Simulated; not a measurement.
**Run report: SiH3F, molecular dynamics (part 1 of 3)**

The run: molecular dynamics of SiH3F. Method and program: RKS r2SCAN/def2-SVP.

It belongs to a series of runs on one base structure; here: dynamics from the highest image of the converged band.

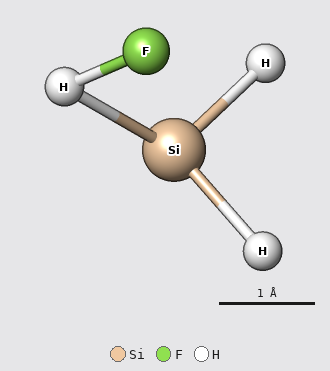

**Figure 1.** The input geometry (ball-and-stick view, seen at a tilt).

The input:
```yaml
crystal:
  periodic: [false, false, false]
  atoms:
    - { symbol: Si, position_ang: [0.181575, 0.0, -0.417813] }
    - { symbol: F, position_ang: [0.977341, 0.0, 1.404292] }
    - { symbol: H, position_ang: [1.618129, 0.0, 0.47954] }
    - { symbol: H, position_ang: [-0.766972, 1.163071, -0.293159] }
    - { symbol: H, position_ang: [-0.766972, -1.163071, -0.293159] }
basis:
  gaussian: { orbitals: def2-SVP }
hamiltonian:
  xc: r2scan
md:
  timestep: 0.5
  n_steps: 200
  ensemble: nve
  temperature: 100.0
  initial_velocities: maxwell_boltzmann
  seed: 10548
```

Run on 1 thread of Intel Xeon (Sapphire Rapids), 32 GiB of memory available, shared host.

Launch command:
```bash
dft run input.yaml --threads 1 --pin off --max-ram 2048MiB --backend cpu --events-out ev --progress --plain --runs-dir out
```

The program's output:
```
Engine: dft, x86_64-unknown-linux-gnu
Functional definition: r2SCAN
  parameter k0 = 0.174
  parameter k1 = 0.065
  parameter a1 = 4.9479
  exchange = r2scan_x(k0 = k0, k1 = k1, a1 = a1)
  correlation = r2scan_c
518 factors; their error is unknown
mean field evaluation 1: about -10633.3351 eV, gradient 2.3e1 eV
mean field evaluation 2: about -10629.6570 eV, gradient 5.2e1 eV
mean field evaluation 4: about -10634.2690 eV, gradient 2.4e0 eV
mean field evaluation 8: about -10634.2505 eV, gradient 2.3e-2 eV
mean field -10634.25051335 eV, -390.8014982116 hartree, gradient 9.6e-6 eV, S^2 0.000000; 0 other end points of the search recorded, 0 dependent functions left out
the calculation of the forces begins
reference -10634.25052052 eV, -390.8014984751 hartree; 13, 13 occupied and 34, 34 virtual orbitals, 518 factors
md step     0: t =     0.00 fs  T =   100.0 K  F+E_penalty+E_count = -10634.25051335 eV  E_kin = 0.038778 eV  conserved = -10634.21173535 eV  (26 SCF iters)
these checks for a lower state are left out or cut short: starts, cluster_reference, orbital_swaps, neighbouring_geometries, increment
518 factors; their error is unknown
mean field evaluation 16: about -10634.2922 eV, gradient 4.2e-1 eV
mean field -10634.25029178 eV, -390.8014900691 hartree, gradient 6.4e-6 eV, S^2 0.000000; 0 other end points of the search recorded, 0 dependent functions left out
the calculation of the forces begins
reference -10634.25029895 eV, -390.8014903326 hartree; 13, 13 occupied and 34, 34 virtual orbitals, 518 factors
md step     1: t =     0.50 fs  T =    99.4 K  F+E_penalty+E_count = -10634.25029178 eV  E_kin = 0.038560 eV  conserved = -10634.21173218 eV  (29 SCF iters)
[... from here on the SCF iterations and repeated set-up lines of each step are left out, up to the last step ...]
md step     2: t =     1.00 fs  T =    97.6 K  F+E_penalty+E_count = -10634.24956421 eV  E_kin = 0.037841 eV  conserved = -10634.21172348 eV  (29 SCF iters)
md step     3: t =     1.50 fs  T =    94.8 K  F+E_penalty+E_count = -10634.24846792 eV  E_kin = 0.036757 eV  conserved = -10634.21171093 eV  (29 SCF iters)
md step     4: t =     2.00 fs  T =    91.6 K  F+E_penalty+E_count = -10634.24720154 eV  E_kin = 0.035505 eV  conserved = -10634.21169617 eV  (29 SCF iters)
md step     5: t =     2.50 fs  T =    88.5 K  F+E_penalty+E_count = -10634.24599912 eV  E_kin = 0.034318 eV  conserved = -10634.21168095 eV  (29 SCF iters)
md step     6: t =     3.00 fs  T =    86.2 K  F+E_penalty+E_count = -10634.24510240 eV  E_kin = 0.033436 eV  conserved = -10634.21166683 eV  (28 SCF iters)
md step     7: t =     3.50 fs  T =    85.3 K  F+E_penalty+E_count = -10634.24473553 eV  E_kin = 0.033081 eV  conserved = -10634.21165501 eV  (28 SCF iters)
md step     8: t =     4.00 fs  T =    86.2 K  F+E_penalty+E_count = -10634.24508578 eV  E_kin = 0.033439 eV  conserved = -10634.21164651 eV  (29 SCF iters)
md step     9: t =     4.50 fs  T =    89.4 K  F+E_penalty+E_count = -10634.24629084 eV  E_kin = 0.034650 eV  conserved = -10634.21164085 eV  (29 SCF iters)
md step    10: t =     5.00 fs  T =    94.9 K  F+E_penalty+E_count = -10634.24843839 eV  E_kin = 0.036801 eV  conserved = -10634.21163784 eV  (29 SCF iters)
md step    11: t =     5.50 fs  T =   103.0 K  F+E_penalty+E_count = -10634.25157294 eV  E_kin = 0.039937 eV  conserved = -10634.21163630 eV  (29 SCF iters)
md step    12: t =     6.00 fs  T =   113.7 K  F+E_penalty+E_count = -10634.25571463 eV  E_kin = 0.044080 eV  conserved = -10634.21163462 eV  (28 SCF iters)
md step    13: t =     6.50 fs  T =   127.0 K  F+E_penalty+E_count = -10634.26088672 eV  E_kin = 0.049256 eV  conserved = -10634.21163054 eV  (28 SCF iters)
md step    14: t =     7.00 fs  T =   143.2 K  F+E_penalty+E_count = -10634.26715138 eV  E_kin = 0.055530 eV  conserved = -10634.21162155 eV  (29 SCF iters)
md step    15: t =     7.50 fs  T =   162.6 K  F+E_penalty+E_count = -10634.27464990 eV  E_kin = 0.063045 eV  conserved = -10634.21160469 eV  (29 SCF iters)
md step    16: t =     8.00 fs  T =   185.8 K  F+E_penalty+E_count = -10634.28364590 eV  E_kin = 0.072068 eV  conserved = -10634.21157835 eV  (29 SCF iters)
md step    17: t =     8.50 fs  T =   214.1 K  F+E_penalty+E_count = -10634.29456118 eV  E_kin = 0.083021 eV  conserved = -10634.21154042 eV  (29 SCF iters)
md step    18: t =     9.00 fs  T =   248.9 K  F+E_penalty+E_count = -10634.30800566 eV  E_kin = 0.096516 eV  conserved = -10634.21149012 eV  (26 SCF iters)
md step    19: t =     9.50 fs  T =   292.3 K  F+E_penalty+E_count = -10634.32479118 eV  E_kin = 0.113363 eV  conserved = -10634.21142791 eV  (29 SCF iters)
md step    20: t =    10.00 fs  T =   347.0 K  F+E_penalty+E_count = -10634.34592691 eV  E_kin = 0.134571 eV  conserved = -10634.21135566 eV  (28 SCF iters)
md step    21: t =    10.50 fs  T =   416.0 K  F+E_penalty+E_count = -10634.37259458 eV  E_kin = 0.161318 eV  conserved = -10634.21127643 eV  (28 SCF iters)
md step    22: t =    11.00 fs  T =   502.6 K  F+E_penalty+E_count = -10634.40610638 eV  E_kin = 0.194913 eV  conserved = -10634.21119380 eV  (28 SCF iters)
md step    23: t =    11.50 fs  T =   610.5 K  F+E_penalty+E_count = -10634.44785318 eV  E_kin = 0.236741 eV  conserved = -10634.21111232 eV  (29 SCF iters)
md step    24: t =    12.00 fs  T =   743.2 K  F+E_penalty+E_count = -10634.49924393 eV  E_kin = 0.288209 eV  conserved = -10634.21103507 eV  (29 SCF iters)
md step    25: t =    12.50 fs  T =   904.3 K  F+E_penalty+E_count = -10634.56165522 eV  E_kin = 0.350688 eV  conserved = -10634.21096737 eV  (28 SCF iters)
md step    26: t =    13.00 fs  T =  1097.2 K  F+E_penalty+E_count = -10634.63637276 eV  E_kin = 0.425462 eV  conserved = -10634.21091036 eV  (27 SCF iters)
md step    27: t =    13.50 fs  T =  1324.7 K  F+E_penalty+E_count = -10634.72455865 eV  E_kin = 0.513691 eV  conserved = -10634.21086721 eV  (27 SCF iters)
md step    28: t =    14.00 fs  T =  1589.5 K  F+E_penalty+E_count = -10634.82721424 eV  E_kin = 0.616371 eV  conserved = -10634.21084303 eV  (26 SCF iters)
md step    29: t =    14.50 fs  T =  1893.5 K  F+E_penalty+E_count = -10634.94511036 eV  E_kin = 0.734267 eV  conserved = -10634.21084290 eV  (26 SCF iters)
md step    30: t =    15.00 fs  T =  2237.9 K  F+E_penalty+E_count = -10635.07868239 eV  E_kin = 0.867797 eV  conserved = -10634.21088582 eV  (26 SCF iters)
md step    31: t =    15.50 fs  T =  2622.2 K  F+E_penalty+E_count = -10635.22783664 eV  E_kin = 1.016848 eV  conserved = -10634.21098871 eV  (26 SCF iters)
md step    32: t =    16.00 fs  T =  3044.3 K  F+E_penalty+E_count = -10635.39168397 eV  E_kin = 1.180510 eV  conserved = -10634.21117410 eV  (25 SCF iters)
md step    33: t =    16.50 fs  T =  3498.7 K  F+E_penalty+E_count = -10635.56819407 eV  E_kin = 1.356728 eV  conserved = -10634.21146654 eV  (26 SCF iters)
md step    34: t =    17.00 fs  T =  3976.6 K  F+E_penalty+E_count = -10635.75392767 eV  E_kin = 1.542055 eV  conserved = -10634.21187291 eV  (26 SCF iters)
md step    35: t =    17.50 fs  T =  4465.4 K  F+E_penalty+E_count = -10635.94396449 eV  E_kin = 1.731585 eV  conserved = -10634.21237966 eV  (26 SCF iters)
md step    36: t =    18.00 fs  T =  4949.0 K  F+E_penalty+E_count = -10636.13207715 eV  E_kin = 1.919129 eV  conserved = -10634.21294818 eV  (26 SCF iters)
md step    37: t =    18.50 fs  T =  5409.6 K  F+E_penalty+E_count = -10636.31125852 eV  E_kin = 2.097742 eV  conserved = -10634.21351652 eV  (26 SCF iters)
md step    38: t =    19.00 fs  T =  5829.4 K  F+E_penalty+E_count = -10636.47454961 eV  E_kin = 2.260526 eV  conserved = -10634.21402331 eV  (24 SCF iters)
md step    39: t =    19.50 fs  T =  6192.9 K  F+E_penalty+E_count = -10636.61588592 eV  E_kin = 2.401474 eV  conserved = -10634.21441163 eV  (26 SCF iters)
md step    40: t =    20.00 fs  T =  6488.7 K  F+E_penalty+E_count = -10636.73083251 eV  E_kin = 2.516185 eV  conserved = -10634.21464731 eV  (26 SCF iters)
md step    41: t =    20.50 fs  T =  6710.7 K  F+E_penalty+E_count = -10636.81699612 eV  E_kin = 2.602261 eV  conserved = -10634.21473501 eV  (26 SCF iters)
md step    42: t =    21.00 fs  T =  6857.8 K  F+E_penalty+E_count = -10636.87399659 eV  E_kin = 2.659315 eV  conserved = -10634.21468128 eV  (26 SCF iters)
md step    43: t =    21.50 fs  T =  6933.7 K  F+E_penalty+E_count = -10636.90328051 eV  E_kin = 2.688762 eV  conserved = -10634.21451878 eV  (27 SCF iters)
md step    44: t =    22.00 fs  T =  6945.6 K  F+E_penalty+E_count = -10636.90765043 eV  E_kin = 2.693352 eV  conserved = -10634.21429795 eV  (27 SCF iters)
md step    45: t =    22.50 fs  T =  6902.4 K  F+E_penalty+E_count = -10636.89064462 eV  E_kin = 2.676600 eV  conserved = -10634.21404421 eV  (27 SCF iters)
md step    46: t =    23.00 fs  T =  6814.0 K  F+E_penalty+E_count = -10636.85612717 eV  E_kin = 2.642341 eV  conserved = -10634.21378622 eV  (26 SCF iters)
md step    47: t =    23.50 fs  T =  6690.3 K  F+E_penalty+E_count = -10636.80791289 eV  E_kin = 2.594362 eV  conserved = -10634.21355079 eV  (26 SCF iters)
md step    48: t =    24.00 fs  T =  6540.0 K  F+E_penalty+E_count = -10636.74943922 eV  E_kin = 2.536088 eV  conserved = -10634.21335111 eV  (26 SCF iters)
md step    49: t =    24.50 fs  T =  6370.6 K  F+E_penalty+E_count = -10636.68359524 eV  E_kin = 2.470406 eV  conserved = -10634.21318881 eV  (26 SCF iters)
md step    50: t =    25.00 fs  T =  6188.1 K  F+E_penalty+E_count = -10636.61270541 eV  E_kin = 2.399641 eV  conserved = -10634.21306480 eV  (26 SCF iters)
md step    51: t =    25.50 fs  T =  5997.0 K  F+E_penalty+E_count = -10636.53851868 eV  E_kin = 2.325531 eV  conserved = -10634.21298729 eV  (27 SCF iters)
md step    52: t =    26.00 fs  T =  5800.3 K  F+E_penalty+E_count = -10636.46217233 eV  E_kin = 2.249224 eV  conserved = -10634.21294789 eV  (27 SCF iters)
md step    53: t =    26.50 fs  T =  5599.5 K  F+E_penalty+E_count = -10636.38430845 eV  E_kin = 2.171380 eV  conserved = -10634.21292856 eV  (27 SCF iters)
md step    54: t =    27.00 fs  T =  5395.7 K  F+E_penalty+E_count = -10636.30526220 eV  E_kin = 2.092327 eV  conserved = -10634.21293472 eV  (27 SCF iters)
md step    55: t =    27.50 fs  T =  5188.9 K  F+E_penalty+E_count = -10636.22512010 eV  E_kin = 2.012168 eV  conserved = -10634.21295235 eV  (27 SCF iters)
md step    56: t =    28.00 fs  T =  4979.4 K  F+E_penalty+E_count = -10636.14386488 eV  E_kin = 1.930899 eV  conserved = -10634.21296619 eV  (27 SCF iters)
md step    57: t =    28.50 fs  T =  4767.3 K  F+E_penalty+E_count = -10636.06162603 eV  E_kin = 1.848669 eV  conserved = -10634.21295723 eV  (24 SCF iters)
md step    58: t =    29.00 fs  T =  4554.1 K  F+E_penalty+E_count = -10635.97889724 eV  E_kin = 1.765972 eV  conserved = -10634.21292506 eV  (27 SCF iters)
md step    59: t =    29.50 fs  T =  4342.0 K  F+E_penalty+E_count = -10635.89661131 eV  E_kin = 1.683751 eV  conserved = -10634.21286018 eV  (27 SCF iters)
md step    60: t =    30.00 fs  T =  4135.1 K  F+E_penalty+E_count = -10635.81625460 eV  E_kin = 1.603500 eV  conserved = -10634.21275485 eV  (27 SCF iters)
md step    61: t =    30.50 fs  T =  3938.6 K  F+E_penalty+E_count = -10635.73992469 eV  E_kin = 1.527304 eV  conserved = -10634.21262028 eV  (27 SCF iters)
md step    62: t =    31.00 fs  T =  3759.1 K  F+E_penalty+E_count = -10635.67017139 eV  E_kin = 1.457688 eV  conserved = -10634.21248311 eV  (27 SCF iters)
md step    63: t =    31.50 fs  T =  3603.1 K  F+E_penalty+E_count = -10635.60960573 eV  E_kin = 1.397225 eV  conserved = -10634.21238109 eV  (27 SCF iters)
md step    64: t =    32.00 fs  T =  3476.1 K  F+E_penalty+E_count = -10635.56032190 eV  E_kin = 1.347950 eV  conserved = -10634.21237184 eV  (27 SCF iters)
md step    65: t =    32.50 fs  T =  3379.7 K  F+E_penalty+E_count = -10635.52310527 eV  E_kin = 1.310591 eV  conserved = -10634.21251384 eV  (27 SCF iters)
md step    66: t =    33.00 fs  T =  3310.6 K  F+E_penalty+E_count = -10635.49662664 eV  E_kin = 1.283771 eV  conserved = -10634.21285578 eV  (27 SCF iters)
md step    67: t =    33.50 fs  T =  3258.2 K  F+E_penalty+E_count = -10635.47686847 eV  E_kin = 1.263475 eV  conserved = -10634.21339341 eV  (27 SCF iters)
md step    68: t =    34.00 fs  T =  3206.2 K  F+E_penalty+E_count = -10635.45734161 eV  E_kin = 1.243307 eV  conserved = -10634.21403468 eV  (27 SCF iters)
md step    69: t =    34.50 fs  T =  3136.2 K  F+E_penalty+E_count = -10635.43070372 eV  E_kin = 1.216150 eV  conserved = -10634.21455401 eV  (26 SCF iters)
md step    70: t =    35.00 fs  T =  3036.8 K  F+E_penalty+E_count = -10635.39220508 eV  E_kin = 1.177597 eV  conserved = -10634.21460775 eV  (26 SCF iters)
md step    71: t =    35.50 fs  T =  2915.6 K  F+E_penalty+E_count = -10635.34451629 eV  E_kin = 1.130606 eV  conserved = -10634.21391038 eV  (26 SCF iters)
md step    72: t =    36.00 fs  T =  2808.4 K  F+E_penalty+E_count = -10635.30151564 eV  E_kin = 1.089039 eV  conserved = -10634.21247659 eV  (26 SCF iters)
md step    73: t =    36.50 fs  T =  2775.5 K  F+E_penalty+E_count = -10635.28715927 eV  E_kin = 1.076283 eV  conserved = -10634.21087588 eV  (26 SCF iters)
md step    74: t =    37.00 fs  T =  2879.1 K  F+E_penalty+E_count = -10635.32650327 eV  E_kin = 1.116446 eV  conserved = -10634.21005766 eV  (27 SCF iters)
md step    75: t =    37.50 fs  T =  3148.7 K  F+E_penalty+E_count = -10635.43171423 eV  E_kin = 1.220993 eV  conserved = -10634.21072097 eV  (23 SCF iters)
md step    76: t =    38.00 fs  T =  3557.5 K  F+E_penalty+E_count = -10635.59220911 eV  E_kin = 1.379510 eV  conserved = -10634.21269905 eV  (27 SCF iters)
md step    77: t =    38.50 fs  T =  4028.6 K  F+E_penalty+E_count = -10635.77727686 eV  E_kin = 1.562218 eV  conserved = -10634.21505843 eV  (26 SCF iters)
md step    78: t =    39.00 fs  T =  4468.8 K  F+E_penalty+E_count = -10635.94971071 eV  E_kin = 1.732895 eV  conserved = -10634.21681575 eV  (26 SCF iters)
md step    79: t =    39.50 fs  T =  4804.2 K  F+E_penalty+E_count = -10636.08044723 eV  E_kin = 1.862956 eV  conserved = -10634.21749109 eV  (26 SCF iters)
md step    80: t =    40.00 fs  T =  4999.5 K  F+E_penalty+E_count = -10636.15592090 eV  E_kin = 1.938697 eV  conserved = -10634.21722408 eV  (26 SCF iters)
md step    81: t =    40.50 fs  T =  5056.0 K  F+E_penalty+E_count = -10636.17699613 eV  E_kin = 1.960609 eV  conserved = -10634.21638722 eV  (26 SCF iters)
md step    82: t =    41.00 fs  T =  4998.4 K  F+E_penalty+E_count = -10636.15364577 eV  E_kin = 1.938286 eV  conserved = -10634.21535958 eV  (27 SCF iters)
md step    83: t =    41.50 fs  T =  4861.0 K  F+E_penalty+E_count = -10636.09937897 eV  E_kin = 1.884988 eV  conserved = -10634.21439064 eV  (27 SCF iters)
md step    84: t =    42.00 fs  T =  4677.5 K  F+E_penalty+E_count = -10636.02743832 eV  E_kin = 1.813834 eV  conserved = -10634.21360447 eV  (27 SCF iters)
md step    85: t =    42.50 fs  T =  4476.2 K  F+E_penalty+E_count = -10635.94881174 eV  E_kin = 1.735789 eV  conserved = -10634.21302284 eV  (27 SCF iters)
md step    86: t =    43.00 fs  T =  4278.2 K  F+E_penalty+E_count = -10635.87165843 eV  E_kin = 1.659017 eV  conserved = -10634.21264129 eV  (27 SCF iters)
md step    87: t =    43.50 fs  T =  4097.6 K  F+E_penalty+E_count = -10635.80139405 eV  E_kin = 1.588977 eV  conserved = -10634.21241676 eV  (27 SCF iters)
md step    88: t =    44.00 fs  T =  3942.7 K  F+E_penalty+E_count = -10635.74120526 eV  E_kin = 1.528896 eV  conserved = -10634.21230969 eV  (27 SCF iters)
md step    89: t =    44.50 fs  T =  3817.7 K  F+E_penalty+E_count = -10635.69270140 eV  E_kin = 1.480445 eV  conserved = -10634.21225634 eV  (27 SCF iters)
md step    90: t =    45.00 fs  T =  3725.2 K  F+E_penalty+E_count = -10635.65676826 eV  E_kin = 1.444561 eV  conserved = -10634.21220679 eV  (27 SCF iters)
md step    91: t =    45.50 fs  T =  3667.7 K  F+E_penalty+E_count = -10635.63438173 eV  E_kin = 1.422276 eV  conserved = -10634.21210548 eV  (27 SCF iters)
md step    92: t =    46.00 fs  T =  3650.2 K  F+E_penalty+E_count = -10635.62737553 eV  E_kin = 1.415458 eV  conserved = -10634.21191714 eV  (27 SCF iters)
md step    93: t =    46.50 fs  T =  3680.7 K  F+E_penalty+E_count = -10635.63892765 eV  E_kin = 1.427291 eV  conserved = -10634.21163702 eV  (25 SCF iters)
md step    94: t =    47.00 fs  T =  3770.7 K  F+E_penalty+E_count = -10635.67351424 eV  E_kin = 1.462196 eV  conserved = -10634.21131836 eV  (27 SCF iters)
md step    95: t =    47.50 fs  T =  3932.6 K  F+E_penalty+E_count = -10635.73604479 eV  E_kin = 1.524976 eV  conserved = -10634.21106835 eV  (27 SCF iters)
md step    96: t =    48.00 fs  T =  4175.6 K  F+E_penalty+E_count = -10635.83022829 eV  E_kin = 1.619211 eV  conserved = -10634.21101696 eV  (26 SCF iters)
md step    97: t =    48.50 fs  T =  4500.8 K  F+E_penalty+E_count = -10635.95661706 eV  E_kin = 1.745337 eV  conserved = -10634.21127993 eV  (26 SCF iters)
md step    98: t =    49.00 fs  T =  4897.2 K  F+E_penalty+E_count = -10636.11094099 eV  E_kin = 1.899030 eV  conserved = -10634.21191100 eV  (26 SCF iters)
md step    99: t =    49.50 fs  T =  5339.4 K  F+E_penalty+E_count = -10636.28339707 eV  E_kin = 2.070517 eV  conserved = -10634.21288018 eV  (26 SCF iters)
md step   100: t =    50.00 fs  T =  5789.6 K  F+E_penalty+E_count = -10636.45918526 eV  E_kin = 2.245089 eV  conserved = -10634.21409624 eV  (26 SCF iters)
md step   101: t =    50.50 fs  T =  6200.8 K  F+E_penalty+E_count = -10636.61998093 eV  E_kin = 2.404540 eV  conserved = -10634.21544116 eV  (26 SCF iters)
md step   102: t =    51.00 fs  T =  6522.0 K  F+E_penalty+E_count = -10636.74586985 eV  E_kin = 2.529097 eV  conserved = -10634.21677237 eV  (26 SCF iters)
md step   103: t =    51.50 fs  T =  6704.0 K  F+E_penalty+E_count = -10636.81761279 eV  E_kin = 2.599695 eV  conserved = -10634.21791818 eV  (26 SCF iters)
md step   104: t =    52.00 fs  T =  6707.3 K  F+E_penalty+E_count = -10636.81954020 eV  E_kin = 2.600957 eV  conserved = -10634.21858314 eV  (26 SCF iters)
md step   105: t =    52.50 fs  T =  6513.2 K  F+E_penalty+E_count = -10636.74401277 eV  E_kin = 2.525670 eV  conserved = -10634.21834261 eV  (26 SCF iters)
md step   106: t =    53.00 fs  T =  6138.8 K  F+E_penalty+E_count = -10636.59736893 eV  E_kin = 2.380523 eV  conserved = -10634.21684614 eV  (26 SCF iters)
md step   107: t =    53.50 fs  T =  5648.7 K  F+E_penalty+E_count = -10636.40461111 eV  E_kin = 2.190444 eV  conserved = -10634.21416753 eV  (26 SCF iters)
md step   108: t =    54.00 fs  T =  5147.8 K  F+E_penalty+E_count = -10636.20740774 eV  E_kin = 1.996228 eV  conserved = -10634.21117927 eV  (26 SCF iters)
```
